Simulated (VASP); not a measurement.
Mg: geometry relaxation

Mg (P4/mmm, 3 atoms in the cell), computed with Kohn-Sham DFT of a periodic cell, PBE, VASP PAW PBE potentials, recommended, no spin polarisation (VASP 6.6.1).

The structure was built on a prototype by a generator; it need not be a known phase. It belongs to a series of runs on one base structure; here: strain = -0.01.

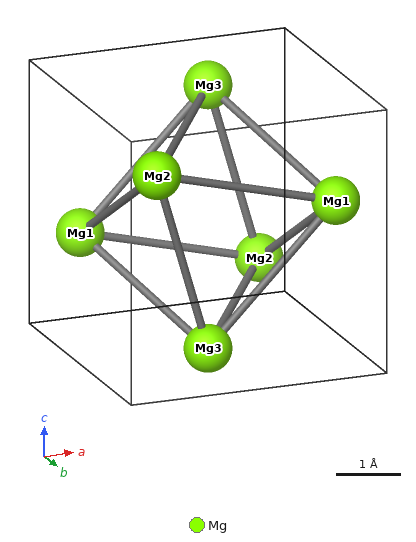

The input geometry (ball-and-stick view of the cell of the calculation, seen at an oblique angle; atoms are numbered from 1 in the order of the input).

## INCAR
```
  ALGO = Fast
  EDIFF = 1E-6
  EDIFFG = -0.005
  ENCUT = 520
  GGA = PE
  IBRION = 2
  ISIF = 2
  ISMEAR = -1
  LASPH = T
  LCHARG = F
  LREAL = F
  LWAVE = F
  NELM = 80
  NSW = 40
  PREC = Accurate
  SIGMA = 0.05
```

## KPOINTS
```
k-points
0
Gamma
  6 6 6
```

## POSCAR
```
Mg
1.0
    4.3465257000      0.0000000000      0.0000000000
    0.0000000000      4.3904300000      0.0000000000
    0.0000000000      0.0000000000      4.3904300000
Mg
3
Direct
    0.0000000000      0.5000000000      0.5000000000
    0.5000000000      0.0000000000      0.5000000000
    0.5000000000      0.5000000000      0.0000000000
```

Hardware: 1 thread of Intel Xeon (Granite Rapids), 64 GiB of memory available, shared host.

Command:
```bash
cat potpaw_PBE.64/Mg/POTCAR > POTCAR
mpirun -np 1 vasp_std > vasp.out
```

## OSZICAR
```
N       E                     dE             d eps       ncg     rms          rms(c)
DAV:   1     0.329723617637E+01    0.32972E+01   -0.19128E+03   560   0.600E+02
DAV:   2    -0.350936102636E+01   -0.68066E+01   -0.65076E+01   728   0.412E+01
DAV:   3    -0.358959348960E+01   -0.80232E-01   -0.78592E-01   770   0.578E+00
DAV:   4    -0.359074412451E+01   -0.11506E-02   -0.11331E-02   777   0.408E-01
DAV:   5    -0.359075548642E+01   -0.11362E-04   -0.11359E-04   812   0.239E-02    0.106E+00
RMM:   6    -0.357263913010E+01    0.18116E-01   -0.67186E-03   560   0.488E-01    0.662E-01
RMM:   7    -0.355995897520E+01    0.12680E-01   -0.16747E-02   560   0.806E-01    0.601E-02
RMM:   8    -0.355957241432E+01    0.38656E-03   -0.78544E-04   560   0.199E-01    0.971E-03
RMM:   9    -0.355957486714E+01   -0.24528E-05   -0.52584E-05   560   0.669E-02    0.578E-03
RMM:  10    -0.355957946289E+01   -0.45958E-05   -0.71819E-06   553   0.227E-02    0.111E-03
RMM:  11    -0.355957915004E+01    0.31286E-06   -0.13729E-06   394   0.985E-03
   1 F= -.35595792E+01 E0= -.35493978E+01  d E =-.355958E+01
```

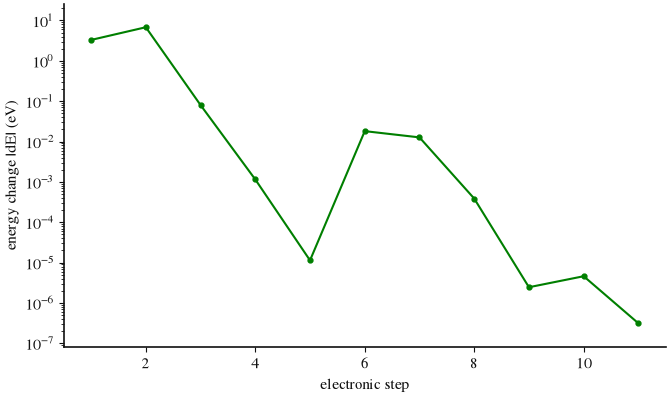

Convergence of the self-consistent field: energy change |dE| against the electronic step. It takes 11 electronic steps. The density is held fixed in the first few steps, and dE rises again when its update begins.

## Parts of OUTCAR
```
EDIFF = 1E-6
   EDIFFG = -0.005
   ENCUT = 520
   GGA = PE
   IBRION = 2
   ISIF = 2
   ISMEAR = -1
   LASPH = T
   LREAL = F
   NELM = 80
   NSW = 40
   PREC = Accurate

 ion  position               nearest neighbor table
   1  0.000  0.500  0.500-   2 3.09   3 3.09   3 3.09   2 3.09   2 3.09   3 3.09   3 3.09   2 3.09

   2  0.500  0.000  0.500-   1 3.09   1 3.09   1 3.09   1 3.09   3 3.10   3 3.10   3 3.10   3 3.10

   3  0.500  0.500  0.000-   1 3.09   1 3.09   1 3.09   1 3.09   2 3.10   2 3.10   2 3.10   2 3.10

  LATTYP: Found a simple tetragonal cell.
 ALAT       =     4.3904300000
 C/A-ratio  =     0.9900000000

  Lattice vectors:

 A1 = (   0.0000000000,   4.3904300000,   0.0000000000)
 A2 = (   0.0000000000,   0.0000000000,   4.3904300000)
 A3 = (   4.3465257000,   0.0000000000,   0.0000000000)

Analysis of symmetry for initial positions (statically):
=====================================================================
 Subroutine PRICEL returns:
 Original cell was already a primitive cell.

 Routine SETGRP: Setting up the symmetry group for a
 simple tetragonal supercell.

 Subroutine GETGRP returns: Found 16 space group operations
 (whereof 16 operations were pure point group operations)
 out of a pool of 16 trial point group operations.

The static configuration has the point symmetry D_4h.

Analysis of symmetry for dynamics (positions and initial velocities):
=====================================================================
 Subroutine PRICEL returns:
 Original cell was already a primitive cell.

 Routine SETGRP: Setting up the symmetry group for a
 simple tetragonal supercell.

 Subroutine GETGRP returns: Found 16 space group operations
 (whereof 16 operations were pure point group operations)
 out of a pool of 16 trial point group operations.

The dynamic configuration has the point symmetry D_4h.

 Subroutine INISYM returns: Found 16 space group operations
 (whereof 16 operations are pure point group operations),
 and found     1 'primitive' translations

----------------------------------------------------------------------------------------

                                     Primitive cell

  volume of cell :      83.7831

  direct lattice vectors                    reciprocal lattice vectors
     4.346525700  0.000000000  0.000000000     0.230068811  0.000000000  0.000000000
     0.000000000  4.390430000  0.000000000     0.000000000  0.227768123  0.000000000
     0.000000000  0.000000000  4.390430000     0.000000000  0.000000000  0.227768123

  length of vectors
     4.346525700  4.390430000  4.390430000     0.230068811  0.227768123  0.227768123

  position of ions in fractional coordinates (direct lattice)
     0.000000000  0.500000000  0.500000000
     0.500000000  0.000000000  0.500000000
     0.500000000  0.500000000  0.000000000

  ion indices of the primitive-cell ions
   primitive index   ion index
                 1           1
                 2           2
                 3           3

----------------------------------------------------------------------------------------

 KPOINTS: k-points

Automatic generation of k-mesh.
 Grid dimensions read from file:
 generate k-points for:    6    6    6

 Generating k-lattice:

  Cartesian coordinates                     Fractional coordinates (reciprocal lattice)
     0.038344802  0.000000000  0.000000000     0.166666667  0.000000000  0.000000000
     0.000000000  0.037961354  0.000000000     0.000000000  0.166666667  0.000000000
     0.000000000  0.000000000  0.037961354     0.000000000  0.000000000  0.166666667

  Length of vectors
     0.038344802  0.037961354  0.037961354

  Shift w.r.t. Gamma in fractional coordinates (k-lattice)
     0.000000000  0.000000000  0.000000000

 Subroutine IBZKPT returns following result:
 ===========================================

 Found     40 irreducible k-points:

 Following reciprocal coordinates:
            Coordinates               Weight
  0.000000  0.000000  0.000000      1.000000
  0.166667  0.000000  0.000000      2.000000
  0.333333  0.000000  0.000000      2.000000
  0.500000  0.000000  0.000000      1.000000
  0.000000  0.166667  0.000000      4.000000
  0.166667  0.166667  0.000000      8.000000
  0.333333  0.166667  0.000000      8.000000
  0.500000  0.166667  0.000000      4.000000
  0.000000  0.333333  0.000000      4.000000
  0.166667  0.333333  0.000000      8.000000
  0.333333  0.333333  0.000000      8.000000
  0.500000  0.333333  0.000000      4.000000
  0.000000  0.500000  0.000000      2.000000
  0.166667  0.500000  0.000000      4.000000
  0.333333  0.500000  0.000000      4.000000
  0.500000  0.500000  0.000000      2.000000
  0.000000  0.166667  0.166667      4.000000
  0.166667  0.166667  0.166667      8.000000
  0.333333  0.166667  0.166667      8.000000
  0.500000  0.166667  0.166667      4.000000
  0.000000  0.333333  0.166667      8.000000
  0.166667  0.333333  0.166667     16.000000
  0.333333  0.333333  0.166667     16.000000
  0.500000  0.333333  0.166667      8.000000
 [... further k-points ...]
   k-points           NKPTS =     40   k-points in BZ     NKDIM =     40   number of bands    NBANDS=      7
   number of dos      NEDOS =    301   number of ions     NIONS =      3
   total plane-waves  NPLWV =  41472
   dimension x,y,z NGX =    32 NGY =   36 NGZ =   36
   dimension x,y,z NGXF=    64 NGYF=   72 NGZF=   72
   ions per type =               3
   NGX,Y,Z   is equivalent  to a cutoff of  12.24, 13.63, 13.63 a.u.
   NGXF,Y,Z  is equivalent  to a cutoff of  24.48, 27.26, 27.26 a.u.
 SYSTEM =  unknown system
   PREC   = accura    normal or accurate (medium, high low for compatibility)
   ISTART =      0    job   : 0-new  1-cont  2-samecut
   ICHARG =      2    charge: 1-file 2-atom 10-const
   ISPIN  =      1    spin polarized calculation?
   LNONCOLLINEAR =      F non collinear calculations
   LSORBIT =      F    spin-orbit coupling
   LASPH  =      T    aspherical Exc in radial PAW
   ENCUT  =  520.0 eV  38.22 Ry    6.18 a.u.   8.08  8.16  8.16*2*pi/ulx,y,z
   NELM   =     80;   NELMIN=  2; NELMDL= -5     # of ELM steps
   EDIFF  = 0.1E-05   stopping-criterion for ELM
   LREAL  =      F    real-space projection
   EDIFFG = -.5E-02   stopping-criterion for IOM
   NSW    =     40    number of steps for IOM
   IBRION =      2    ionic relax: 0-MD 1-quasi-New 2-CG
   NFREE  =      1    steps in history (QN), initial steepest desc. (CG)
   ISIF   =      2    stress and relaxation
   ISYM   =      2    0-nonsym 1-usesym 2-fastsym
   POTIM  = 0.5000    time-step for ionic-motion
   TEBEG  =    0.0;   TEEND  =   0.0 temperature during run
   PSTRESS=    0.0 pullay stress
   NELECT =       6.0000    total number of electrons
   NUPDOWN=      -1.0000    fix difference up-down
   EMIN   =  10.00;   EMAX   =-10.00  energy-range for DOS
   EFERMI =   0.00;   METHOD = LEGACY
   ISMEAR =    -1;   SIGMA  =   0.05  broadening in eV -4-tet -1-fermi 0-gaus
   EFERMI_NEDOS =   21; number of points for ismear=-14 and -15
   IALGO  =     68    algorithm
   IMIX   =      4    mixing-type and parameters
     AMIX     =   0.40;   BMIX     =  1.00
     AMIX_MAG =   1.60;   BMIX_MAG =  1.00
  volume/ion in A,a.u.               =      27.93       188.47
  Fermi-wavevector in a.u.,A,eV,Ry     =   0.679840  1.284711  6.288366  0.462182
  Thomas-Fermi vector in A             =   1.758155
   LORBIT       =      0    0 simple, 1 ext, 2 COOP (PROOUT), +10 PAW based schemes
   GGA     = PE    functional components
   LHFCALC =     F    Hartree Fock is set to
   AEXX    =    0.0000 exact exchange contribution
   IVDW    =     0    specifies the selected vdW correction
   LEPSILON=     F    determine dielectric tensor
   LRPA    =     F    only Hartree local field effects (RPA)
 conjugate gradient relaxation of ions
 non-spin polarized calculation
 RMM-DIIS sequential band-by-band and
  energy-cutoff  :      520.00
  volume of cell :       83.78
 maximum number of plane-waves:      2284
   NGX = 17   NGY = 17   NGZ = 17

 number of electron       6.0000000 magnetization

 Free energy of the ion-electron system (eV)
  ---------------------------------------------------
  ext. energy  EPLUGINS =         0.00000000
  ---------------------------------------------------
  free energy    TOTEN  =        -3.55957915 eV

  energy without entropy =       -3.53921638  energy(sigma->0) =       -3.54939776

 E-fermi :   1.5436     XC(G=0):  -7.8034     alpha+bet : -6.1224

 val. band max:        1.5361475112   @ k =   0.5000   0.3333   0.1667
 cond. band min:       1.5621105459   @ k =   0.1667   0.3333   0.0000
 fundamental gap:      0.0259630348
 Fermi energy:         1.5435665302

 k-point     1 :       0.0000    0.0000    0.0000
  band No.  band energies     occupation
      1      -4.6518      2.00000
      2       2.4330      0.00000
      3       2.4330      0.00000
      4       2.5710      0.00000
      5       3.4838      0.00000
      6       3.6030      0.00000
      7       3.9277      0.00000

 k-point     2 :       0.1667    0.0000    0.0000
  band No.  band energies     occupation
      1      -4.4389      2.00000
      2       0.8093      2.00000
      3       2.6186      0.00000
      4       2.6186      0.00000
      5       3.6967      0.00000
      6       3.9269      0.00000
      7       5.8931      0.00000

 k-point     3 :       0.3333    0.0000    0.0000
  band No.  band energies     occupation
      1      -3.8211      2.00000
      2      -1.0282      2.00000
      3       3.1502      0.00000
      4       3.1502      0.00000
      5       4.3090      0.00000
      6       4.3739      0.00000
      7       5.8297      0.00000

 k-point     4 :       0.5000    0.0000    0.0000
  band No.  band energies     occupation
      1      -3.1428      2.00000
      2      -2.1191      2.00000
      3       3.6819      0.00000
      4       3.6819      0.00000
      5       4.6942      0.00000
      6       4.9069      0.00000
      7       4.9069      0.00000

 k-point     5 :       0.0000    0.1667    0.0000
  band No.  band energies     occupation
      1      -4.4439      2.00000
      2       0.7111      2.00000
      3       2.6139      0.00000
      4       2.7517      0.00000
      5       3.7640      0.00000
      6       3.9878      0.00000
      7       5.7126      0.00000

 [... the levels of 18 k-points are left out ...]

 k-point    24 :       0.5000    0.3333    0.1667
  band No.  band energies     occupation
      1      -2.1230      2.00000
      2      -1.1518      2.00000
      3       0.5379      2.00000
      4       1.5361      1.07405
      5       2.9014      0.00000
      6       3.9282      0.00000
      7       5.4060      0.00000

 [... further k-points ...]

------------------------ aborting loop because EDIFF is reached ----------------------------------------

  FORCE on cell =-STRESS in cart. coord.  units (eV):
  Direction    XX          YY          ZZ          XY          YZ          ZX
  --------------------------------------------------------------------------------------
  -------------------------------------------------------------------------------------
  Total        0.0460180      0.2057523      0.2057523      0.0000000      0.0000000     -0.0000000
  in kB        0.8799992      3.9345847      3.9345847      0.0000000      0.0000000     -0.0000000
  external PRESSURE =       2.9163895 kB  Pullay stress =       0.0000000 kB

 VOLUME and BASIS-vectors are now :
 -----------------------------------------------------------------------------
  energy-cutoff  :      520.00
  volume of cell :       83.78
      direct lattice vectors                 reciprocal lattice vectors
     4.346525700  0.000000000  0.000000000     0.230068811  0.000000000  0.000000000
     0.000000000  4.390430000  0.000000000     0.000000000  0.227768123  0.000000000
     0.000000000  0.000000000  4.390430000     0.000000000  0.000000000  0.227768123

 POSITION                                       TOTAL-FORCE (eV/Angst)
 -----------------------------------------------------------------------------------
      0.00000      2.19522      2.19522         0.000000      0.000000      0.000000
      2.17326      0.00000      2.19522         0.000000      0.000000      0.000000
      2.17326      2.19522      0.00000         0.000000      0.000000      0.000000
 -----------------------------------------------------------------------------------
    total drift:                                0.000000     -0.000000     -0.000000

  FREE ENERGIE OF THE ION-ELECTRON SYSTEM (eV)
  ---------------------------------------------------
  free  energy   TOTEN  =        -3.5595791500 eV

  energy  without entropy=       -3.5392163792  energy(sigma->0) =       -3.54939776

 reached required accuracy - stopping structural energy minimisation
```

## CONTCAR
```
Mg
   1.00000000000000
     4.3465256999999999    0.0000000000000000    0.0000000000000000
     0.0000000000000000    4.3904300000000003    0.0000000000000000
     0.0000000000000000    0.0000000000000000    4.3904300000000003
  Mg
     3
Direct
     0.0000000000000000    0.5000000000000000    0.5000000000000000
     0.5000000000000000    0.0000000000000000    0.5000000000000000
     0.5000000000000000    0.5000000000000000    0.0000000000000000

  0.00000000E+00  0.00000000E+00  0.00000000E+00
  0.00000000E+00  0.00000000E+00  0.00000000E+00
  0.00000000E+00  0.00000000E+00  0.00000000E+00
```

## Results in brief

- outcome: converged
- space group (tolerance 0.01 Å): P4/mmm (123)
- electrons treated: 6
- free energy: −3.5596 eV
- Fermi energy: 1.544 eV
- gap on the k-point mesh: none (metallic)
- pressure: 0.29 GPa
- final volume: 83.78 Å³
- largest force (length of the vector): under 0.001 eV/Å
- wall time: 7.7 s
- peak memory: 0.19 GiB
